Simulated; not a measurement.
## Geometry relaxation, with input and output: CH₅ClZn

System: CH₅ClZn.
Method: RKS PBE0-D4/def2-SVP.

The input holds or restrains some coordinates. It belongs to a series of runs on one base structure; here: pulled along the bonds that form and break, towards end B. Figures and captions count atoms from 1; the log counts them from 0 in places.

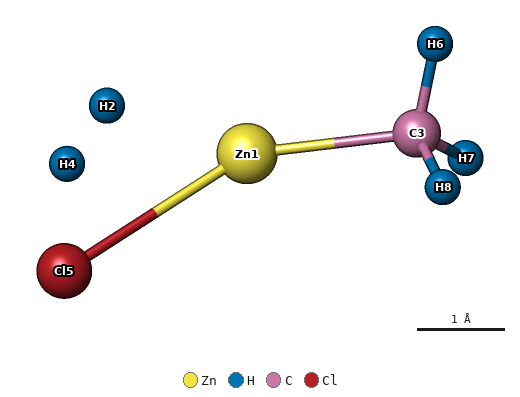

The structure as given in the input (ball-and-stick view, seen at an oblique angle; atoms are numbered from 1 in the order of the input). Sticks mark near contacts. Bond lengths as drawn: Cl–Zn 2.62 Å, C–H 1.08 Å and C–Zn 2.01 Å.

### Results in brief

| quantity | value |
| --- | --- |
| outcome | converged under the restraints of the input |
| total energy | −62037.7416 eV |
| mean-field energy | −62037.6421 eV |
| largest force (length of the vector) at the end, held atoms and coordinates included | 2.546 eV/Å |
| hardware | 2 threads of Arm Neoverse V1, 24 GiB of memory available, shared host |
| wall time | 19 s (CPU time 36 s) |
| peak memory | 0.18 GiB |

### Input file
```yaml
crystal:
  periodic: [false, false, false]
  atoms:
    - { symbol: Zn, position_ang: [-0.2964, 0.2451, -0.1085] }
    - { symbol: H, position_ang: [-1.0399, 1.8245, -1.123] }
    - { symbol: C, position_ang: [1.3069, -0.8698, 0.364] }
    - { symbol: H, position_ang: [-1.895, 1.5438, -0.7372] }
    - { symbol: Cl, position_ang: [-2.8769, 0.4766, 0.2584] }
    - { symbol: H, position_ang: [2.0785, -0.2428, 0.7924] }
    - { symbol: H, position_ang: [1.6963, -1.346, -0.5273] }
    - { symbol: H, position_ang: [1.0265, -1.6314, 1.0811] }
basis:
  gaussian: { orbitals: def2-SVP }
hamiltonian:
  xc: pbe0
  dispersion: d4
relax:
  f_tol: 0.15
  max_steps: 25
  restrain:
    - { distance: [0, 4], at: 2.24, k: 30.0 }
    - { distance: [3, 1], at: 0.62, k: 30.0 }
    - { distance: [0, 1], at: 2.83, k: 30.0 }
    - { distance: [3, 4], at: 2.63, k: 30.0 }
```

Launched with:
```bash
dft run input.yaml --threads 2 --pin off --max-ram 3072MiB --backend cpu --events-out ev --progress --plain --runs-dir out
```

### The program's output
```
The last accepted step is kept in [file] (removed where the run ends without a failure and the disk answers)
Engine: dft, aarch64-unknown-linux-gnu
Functional definition: PBE0
  parameter a = 0.25
  parameter kappa = 0.804
  parameter beta = 0.06672455060314922
  exchange = (1 - a)*pbe_x(kappa = kappa, mu = beta*pi^2/3) + a*exact_x
  correlation = pbe_c(beta = beta)
927 factors; integrals over basis functions are off by at most 2.5e-4 eV
mean field evaluation 1: about -62029.7329 eV, gradient 5.3e1 eV
mean field evaluation 2: about -62023.2166 eV, gradient 7.2e1 eV
mean field evaluation 4: about -62036.1827 eV, gradient 2.3e0 eV
mean field evaluation 8: about -62036.2497 eV, gradient 1.2e-1 eV
mean field evaluation 16: about -62036.2498 eV, gradient 8.4e-5 eV
mean field -62036.24976058 eV, -2279.7901290211 hartree, gradient 8.4e-5 eV, S^2 0.000000; 0 other end points of the search recorded, 0 dependent functions left out
the calculation of the forces begins
reference -62036.24979202 eV, -2279.7901301765 hartree; 29, 29 occupied and 59, 59 virtual orbitals, 927 factors
relax step   1: F+E_penalty+E_count = -62036.36317436 eV  Δ(F+E_penalty+E_count) = +0.000e0 eV  max|allowed force component| = 1.474e0 eV/Å  E_restraint = 25.30724952 eV  max|allowed force component, restraints' pulls added| = 2.547e1 eV/Å  Δτ_max = 0.0000 Å  (26 SCF iters, accepted)
  distance Zn 0 - Cl 4 = 2.6167 Å
  distance H 3 - H 1 = 0.9792 Å
  distance Zn 0 - H 1 = 2.0190 Å
  distance H 3 - Cl 4 = 1.7591 Å
these checks for a lower state are left out or cut short: starts, cluster_reference, orbital_swaps, neighbouring_geometries, increment
927 factors; integrals over basis functions are off by at most 3.2e-4 eV
mean field -62036.68532454 eV, -2279.8061357014 hartree, gradient 1.8e-5 eV, S^2 0.000000; 0 other end points of the search recorded, 0 dependent functions left out
the calculation of the forces begins
reference -62036.68535602 eV, -2279.8061368580 hartree; 29, 29 occupied and 59, 59 virtual orbitals, 927 factors
relax step   2: F+E_penalty+E_count = -62036.78402397 eV  Δ(F+E_penalty+E_count) = -4.208e-1 eV  max|allowed force component| = 2.142e0 eV/Å  E_restraint = 11.21647066 eV  max|allowed force component, restraints' pulls added| = 1.321e1 eV/Å  Δτ_max = 0.1949 Å  (35 SCF iters, accepted)
  distance Zn 0 - Cl 4 = 2.5510 Å
  distance H 3 - H 1 = 0.7804 Å
  distance Zn 0 - H 1 = 2.2891 Å
  distance H 3 - Cl 4 = 2.0531 Å
these checks for a lower state are left out or cut short: starts, cluster_reference, orbital_swaps, neighbouring_geometries, increment
927 factors; integrals over basis functions are off by at most 3.9e-4 eV
mean field -62036.97812358 eV, -2279.8168958673 hartree, gradient 1.0e-5 eV, S^2 0.000000; 0 other end points of the search recorded, 0 dependent functions left out
the calculation of the forces begins
reference -62036.97815453 eV, -2279.8168970049 hartree; 29, 29 occupied and 59, 59 virtual orbitals, 927 factors
relax step   3: F+E_penalty+E_count = -62037.07642918 eV  Δ(F+E_penalty+E_count) = -2.924e-1 eV  max|allowed force component| = 3.659e0 eV/Å  E_restraint = 2.61579333 eV  max|allowed force component, restraints' pulls added| = 7.712e0 eV/Å  Δτ_max = 0.1945 Å  (30 SCF iters, accepted)
  distance Zn 0 - Cl 4 = 2.4079 Å
  distance H 3 - H 1 = 0.6723 Å
  distance Zn 0 - H 1 = 2.5640 Å
  distance H 3 - Cl 4 = 2.3604 Å
these checks for a lower state are left out or cut short: starts, cluster_reference, orbital_swaps, neighbouring_geometries, increment
927 factors; integrals over basis functions are off by at most 4.3e-4 eV
mean field evaluation 32: about -62037.1398 eV, gradient 7.3e0 eV
mean field -62037.33999942 eV, -2279.8301945594 hartree, gradient 2.3e-5 eV, S^2 0.000000; 0 other end points of the search recorded, 0 dependent functions left out
the calculation of the forces begins
reference -62037.34003056 eV, -2279.8301957037 hartree; 29, 29 occupied and 59, 59 virtual orbitals, 927 factors
relax step   4: F+E_penalty+E_count = -62037.43840810 eV  Δ(F+E_penalty+E_count) = -3.620e-1 eV  max|allowed force component| = 4.386e0 eV/Å  E_restraint = 0.03644368 eV  max|allowed force component, restraints' pulls added| = 3.418e0 eV/Å  Δτ_max = 0.1922 Å  (29 SCF iters, accepted)
  distance Zn 0 - Cl 4 = 2.2088 Å
  distance H 3 - H 1 = 0.6580 Å
  distance Zn 0 - H 1 = 2.8276 Å
  distance H 3 - Cl 4 = 2.6294 Å
these checks for a lower state are left out or cut short: starts, cluster_reference, orbital_swaps, neighbouring_geometries, increment
927 factors; integrals over basis functions are off by at most 3.8e-4 eV
mean field -62037.51634848 eV, -2279.8366752678 hartree, gradient 1.6e-5 eV, S^2 0.000000; 0 other end points of the search recorded, 0 dependent functions left out
the calculation of the forces begins
reference -62037.51637967 eV, -2279.8366764141 hartree; 29, 29 occupied and 59, 59 virtual orbitals, 927 factors
relax step   5: F+E_penalty+E_count = -62037.61526681 eV  Δ(F+E_penalty+E_count) = -1.769e-1 eV  max|allowed force component| = 2.082e0 eV/Å  E_restraint = 0.10264768 eV  max|allowed force component, restraints' pulls added| = 4.999e-1 eV/Å  Δτ_max = 0.2000 Å  (28 SCF iters, accepted)
  distance Zn 0 - Cl 4 = 2.2099 Å
  distance H 3 - H 1 = 0.6968 Å
  distance Zn 0 - H 1 = 2.8241 Å
  distance H 3 - Cl 4 = 2.6277 Å
these checks for a lower state are left out or cut short: starts, cluster_reference, orbital_swaps, neighbouring_geometries, increment
927 factors; integrals over basis functions are off by at most 4.1e-4 eV
mean field -62037.63364958 eV, -2279.8409860037 hartree, gradient 1.3e-5 eV, S^2 0.000000; 0 other end points of the search recorded, 0 dependent functions left out
the calculation of the forces begins
reference -62037.63368073 eV, -2279.8409871484 hartree; 29, 29 occupied and 59, 59 virtual orbitals, 927 factors
relax step   6: F+E_penalty+E_count = -62037.73275561 eV  Δ(F+E_penalty+E_count) = -1.175e-1 eV  max|allowed force component| = 1.887e0 eV/Å  E_restraint = 0.13695217 eV  max|allowed force component, restraints' pulls added| = 3.768e-1 eV/Å  Δτ_max = 0.2000 Å  (27 SCF iters, accepted)
  distance Zn 0 - Cl 4 = 2.2080 Å
  distance H 3 - H 1 = 0.7097 Å
  distance Zn 0 - H 1 = 2.8365 Å
  distance H 3 - Cl 4 = 2.6340 Å
these checks for a lower state are left out or cut short: starts, cluster_reference, orbital_swaps, neighbouring_geometries, increment
928 factors; integrals over basis functions are off by at most 4.1e-4 eV
mean field -62037.65180614 eV, -2279.8416532449 hartree, gradient 1.6e-5 eV, S^2 0.000000; 0 other end points of the search recorded, 0 dependent functions left out
the calculation of the forces begins
reference -62037.65183742 eV, -2279.8416543944 hartree; 29, 29 occupied and 59, 59 virtual orbitals, 928 factors
relax step   7: F+E_penalty+E_count = -62037.75108994 eV  Δ(F+E_penalty+E_count) = -1.833e-2 eV  max|allowed force component| = 1.157e0 eV/Å  E_restraint = 0.42691780 eV  max|allowed force component, restraints' pulls added| = 4.943e0 eV/Å  Δτ_max = 0.1965 Å  (27 SCF iters, rejected (line search))
  distance Zn 0 - Cl 4 = 2.2259 Å
  distance H 3 - H 1 = 0.7868 Å
  distance Zn 0 - H 1 = 2.8471 Å
  distance H 3 - Cl 4 = 2.6424 Å
these checks for a lower state are left out or cut short: starts, cluster_reference, orbital_swaps, neighbouring_geometries, increment
927 factors; integrals over basis functions are off by at most 4.0e-4 eV
mean field evaluation 64: about -62037.6420 eV, gradient 9.2e-4 eV
mean field -62037.64202498 eV, -2279.8412937941 hartree, gradient 1.7e-5 eV, S^2 0.000000; 0 other end points of the search recorded, 0 dependent functions left out
the calculation of the forces begins
reference -62037.64205615 eV, -2279.8412949396 hartree; 29, 29 occupied and 59, 59 virtual orbitals, 927 factors
relax step   8: F+E_penalty+E_count = -62037.74153809 eV  Δ(F+E_penalty+E_count) = -8.782e-3 eV  max|allowed force component| = 2.104e0 eV/Å  E_restraint = 0.12460443 eV  max|allowed force component, restraints' pulls added| = 1.231e-1 eV/Å  Δτ_max = 0.0982 Å  (28 SCF iters, accepted)
```

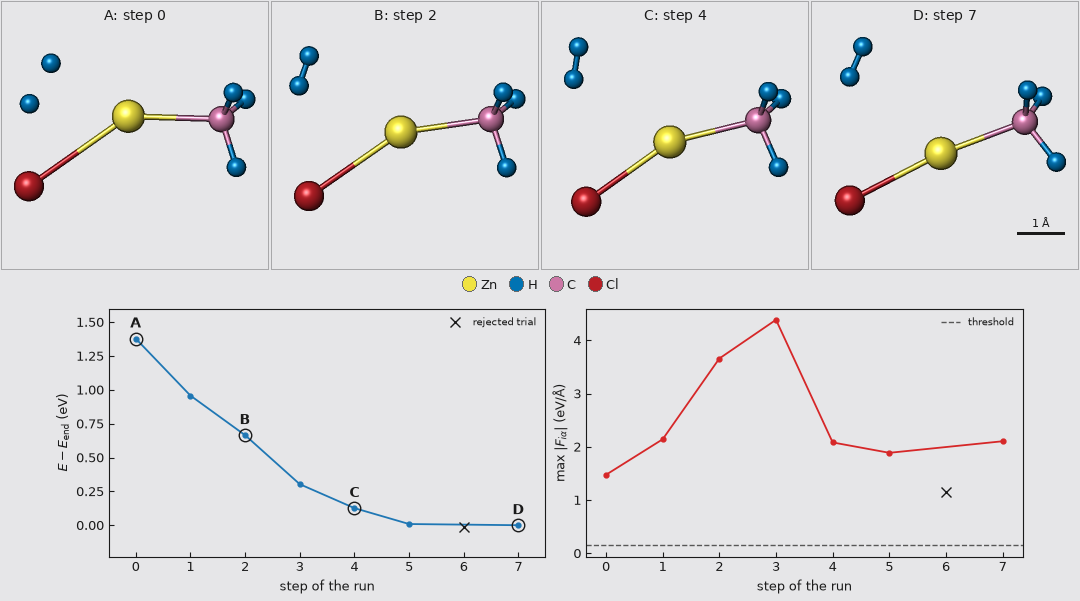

Frames of the restrained relaxation (ball-and-stick view, seen at a tilt) above the curves, on which the letters mark them (the first geometry is step 0 here and step 1 in the log).

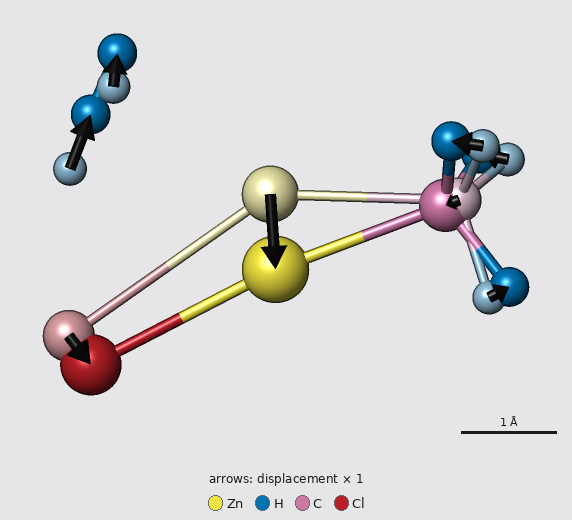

Start (faint) and end (solid) with the displacements as black arrows, at true length (ball-and-stick view, seen at a tilt). The two geometries are laid on each other by the best rigid fit. The energy falls by 1.378 eV in 7 geometry steps. Largest force component: 1.5 eV/Å at the start, 2.1 eV/Å at the end. The line search rejected the trial step at point 6 (counted from 0) and went back. The largest move after the best rigid fit is that of Zn1, 0.79 Å. By element the largest moves are Zn 0.79 Å, H 0.61 Å, Cl 0.38 Å, C 0.15 Å. Among the contacts that change: Zn1–Cl5 2.617 → 2.208 Å, H2–H4 0.979 → 0.705 Å, Zn1–C3 2.009 → 1.934 Å, C3–H8 1.083 → 1.106 Å. New bonds form: H2–H4 (0.98 → 0.71 Å). Among the angles that change: C3–Zn1–Cl5 143.4° → 173.4°, Zn1–C3–H6 109.9° → 112.1°. (Atoms are counted from 1 in the order of the input.)

```
  distance Zn 0 - Cl 4 = 2.2084 Å
  distance H 3 - H 1 = 0.7053 Å
  distance Zn 0 - H 1 = 2.8334 Å
  distance H 3 - Cl 4 = 2.6343 Å
927 factors; integrals over basis functions are off by at most 4.0e-4 eV
mean field -62037.64202498 eV, -2279.8412937941 hartree, gradient 1.7e-5 eV, S^2 0.000000; 1 other end points of the search recorded, 0 dependent functions left out
the calculation of the forces begins
reference -62037.64205615 eV, -2279.8412949396 hartree; 29, 29 occupied and 59, 59 virtual orbitals, 927 factors
Total energy: -62037.74156926 eV, -2279.8449519787 hartree
Atom 0 at    -0.685874    -0.274672     0.354204 Å, force    -0.920206     0.124460     0.103888 eV/Å
Atom 1 at    -0.832834     2.015240    -1.308063 Å, force     2.104382     0.923112    -1.096020 eV/Å
Atom 2 at     1.169187    -0.819986     0.355963 Å, force     0.023794    -0.108650     0.089357 eV/Å
Atom 3 at    -1.419821     1.764103    -1.008351 Å, force    -2.025513    -0.827563     1.008682 eV/Å
Atom 4 at    -2.848154     0.148282     0.504363 Å, force     0.889728    -0.238746    -0.013653 eV/Å
Atom 5 at     1.838379    -0.011469     0.691790 Å, force    -0.061280    -0.019013    -0.012959 eV/Å
Atom 6 at     1.498506    -1.149445    -0.642447 Å, force    -0.038931     0.023315     0.026426 eV/Å
Atom 7 at     1.280611    -1.672053     1.052442 Å, force     0.028026     0.123086    -0.105721 eV/Å
Dipole moment:     0.571815    -0.092296    -0.053812 e Å
```

### Trajectory as extended XYZ (Å, eV, eV/Å), 8 frames, from step=1 to step=8
```
8
Properties=species:S:1:pos:R:3:forces:R:3 step=1 energy=-62036.36317
Zn   -0.2964    0.2451   -0.1085   -1.2294   0.0911   0.1747
H    -1.0399    1.8245   -1.1230   -0.6017  -0.3709   0.4007
C     1.3069   -0.8698    0.3640   -0.9515   0.7910  -0.3807
H    -1.8950    1.5438   -0.7372    1.4744   0.0525  -0.3449
Cl   -2.8769    0.4766    0.2584    0.9655  -0.3296   0.0445
H     2.0785   -0.2428    0.7924    0.4152   0.3804   0.2368
H     1.6963   -1.3460   -0.5273    0.1887  -0.2460  -0.5145
H     1.0265   -1.6314    1.0811   -0.2612  -0.3685   0.3833
8
Properties=species:S:1:pos:R:3:forces:R:3 step=2 energy=-62036.78402
Zn   -0.3470    0.1349   -0.0164   -2.1416  -0.1044   0.5143
H    -1.1311    1.9382   -1.1882    0.6276   0.3526  -0.3920
C     1.3047   -0.8695    0.3643   -0.4610   0.5864  -0.3362
H    -1.7669    1.6478   -0.8409    0.0548  -0.0037  -0.0085
Cl   -2.8627    0.3699    0.3345    1.7022  -0.6027   0.0945
H     2.0805   -0.2396    0.7938    0.2551   0.2769   0.1685
H     1.6969   -1.3472   -0.5310    0.1049  -0.1703  -0.3608
H     1.0256   -1.6344    1.0839   -0.1419  -0.3348   0.3202
8
Properties=species:S:1:pos:R:3:forces:R:3 step=3 energy=-62037.07643
Zn   -0.4381    0.0101    0.0949   -1.8960  -0.1067   0.4648
H    -1.1618    2.0567   -1.2696    3.6585   1.9782  -2.2254
C     1.2990   -0.8640    0.3613   -0.4137   0.2999  -0.1358
H    -1.6910    1.7838   -0.9575   -3.3700  -1.7078   1.9648
Cl   -2.8128    0.2339    0.4249    1.9133  -0.3702  -0.1212
H     2.0815   -0.2354    0.7948    0.0386   0.2231   0.0869
H     1.6967   -1.3477   -0.5351   -0.0308  -0.0583  -0.2211
H     1.0266   -1.6374    1.0861    0.1001  -0.2582   0.1870
8
Properties=species:S:1:pos:R:3:forces:R:3 step=4 energy=-62037.43841
Zn   -0.5269   -0.1139    0.2041   -0.6128  -0.1562   0.2353
H    -1.1381    2.1648   -1.3545    4.3859   1.9147  -2.3286
C     1.2744   -0.8682    0.3696   -0.3490   0.0785   0.0216
H    -1.6875    1.9377   -1.0723   -4.2661  -1.7935   2.2136
Cl   -2.7050    0.0963    0.5049    0.8548  -0.0925  -0.1065
H     2.0510   -0.2140    0.7916   -0.1347   0.1138  -0.0036
H     1.6702   -1.3361   -0.5435   -0.1166   0.0435  -0.0576
H     1.0618   -1.6665    1.0999    0.2384  -0.1084   0.0258
8
Properties=species:S:1:pos:R:3:forces:R:3 step=5 energy=-62037.61527
Zn   -0.5727   -0.1079    0.2100   -0.5772  -0.2226   0.2835
H    -1.0700    2.1885   -1.3568    2.0822   1.6415  -1.4068
C     1.2387   -0.8423    0.3577   -0.3152   0.0802   0.0183
H    -1.5483    1.8000   -1.0315   -2.0276  -1.5356   1.3193
Cl   -2.7509    0.0693    0.5378    0.8686  -0.0347  -0.1602
H     2.0053   -0.1646    0.7615   -0.1260   0.0892   0.0026
H     1.6263   -1.2916   -0.5684   -0.1062   0.0315  -0.0443
H     1.0716   -1.6513    1.0894    0.2014  -0.0495  -0.0125
8
Properties=species:S:1:pos:R:3:forces:R:3 step=6 energy=-62037.73276
Zn   -0.6451   -0.2246    0.3092   -0.9085   0.0187   0.1801
H    -0.9066    2.0768   -1.3280    1.8871   0.9312  -1.0139
C     1.1907   -0.8347    0.3630    0.1152  -0.2394   0.2037
H    -1.4847    1.7980   -1.0251   -1.8075  -0.8394   0.9303
Cl   -2.8160    0.1234    0.5117    0.8819  -0.1691  -0.0622
H     1.8937   -0.0551    0.7089   -0.1494  -0.1026  -0.0153
H     1.5395   -1.1944   -0.6209   -0.0800   0.0237   0.1019
H     1.2286   -1.6893    1.0811    0.0613   0.3768  -0.3245
8
Properties=species:S:1:pos:R:3:forces:R:3 step=7 energy=-62037.75109 accepted=F
Zn   -0.6803   -0.3427    0.3942   -1.1568   0.3422  -0.0208
H    -0.8271    1.8991   -1.3547   -0.5832   0.2229   0.2683
C     1.1845   -0.8388    0.3683    0.2066  -0.3337   0.2545
H    -1.5168    1.9595   -0.9808    0.7345  -0.1379  -0.3802
Cl   -2.8429    0.1813    0.4550    1.0248  -0.3883   0.0979
H     1.8362   -0.0087    0.6988   -0.1428  -0.1237  -0.0289
H     1.5097   -1.1483   -0.6412   -0.0800   0.0355   0.1168
H     1.3368   -1.7014    1.0603   -0.0031   0.3830  -0.3076
8
Properties=species:S:1:pos:R:3:forces:R:3 step=8 energy=-62037.74154
Zn   -0.6859   -0.2747    0.3542   -0.9202   0.1245   0.1039
H    -0.8328    2.0152   -1.3081    2.1044   0.9231  -1.0960
C     1.1692   -0.8200    0.3560    0.0238  -0.1086   0.0894
H    -1.4198    1.7641   -1.0084   -2.0255  -0.8276   1.0087
Cl   -2.8482    0.1483    0.5044    0.8897  -0.2387  -0.0137
H     1.8384   -0.0115    0.6918   -0.0613  -0.0190  -0.0130
H     1.4985   -1.1494   -0.6424   -0.0389   0.0233   0.0264
H     1.2806   -1.6721    1.0524    0.0280   0.1231  -0.1057
```
